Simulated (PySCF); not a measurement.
**Single-point calculation of CsI**

The run: single-point calculation of CsI. Method and program: revPBE/def2-TZVP, RKS, core potentials def2-svp (PySCF 2.14.0).

A bond length was changed on purpose from its optimised value.

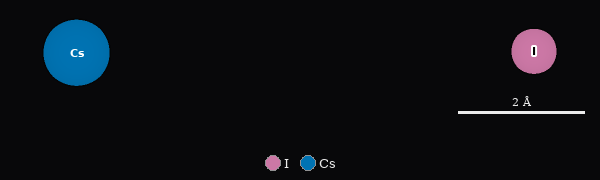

*The input geometry (ball-and-stick view, seen on its broad side). Sticks are drawn by distance; a stretched bond gets none, so the picture shows separate pieces.*

Input (job.py):
```python
from pyscf import gto, dft

mol = gto.Mole()
mol.atom = '''
I      0.000000     0.000000    -7.517724
Cs     0.000000     0.000000     6.264805
'''
mol.ecp = {'I': 'def2-svp', 'Cs': 'def2-svp'}
mol.charge = 0
mol.basis = 'def2-tzvp'
mol.max_memory = 1860
mol.unit = 'bohr'
mol.verbose = 3
mol.build()

ks = dft.RKS(mol, xc='revpbe')
ks.grids.level = 5
ks.conv_tol = 1e-10
ks.kernel()
if not ks.converged:
    ks = ks.newton().run(ks.mo_coeff, ks.mo_occ)

e_tot = ks.e_tot
print(f'total energy: {e_tot:.8f} hartree')
```

Launch command:
```bash
OMP_NUM_THREADS=1 python job.py
```

The program's output:
```
SCF not converged.
SCF energy = -317.933758346089

WARN: HOMO -0.08012801127537979 > LUMO -0.1318991127882067 was found in the canonicalized orbitals.

converged SCF energy = -317.940982638262
total energy: -317.94098264 hartree
```

Key numbers:

- outcome: converged
- total energy: −317.940983 hartree
- basis functions: 79
- HOMO: −2.18 eV
- LUMO: −3.59 eV
- dipole moment: 31.17 D
- hardware: 1 thread of Arm Neoverse V1, 24 GiB of memory available, shared host
- wall time: 53 s
- peak memory: 0.41 GiB

Notes:

Further notes kept with the run: occupied level above an empty one.
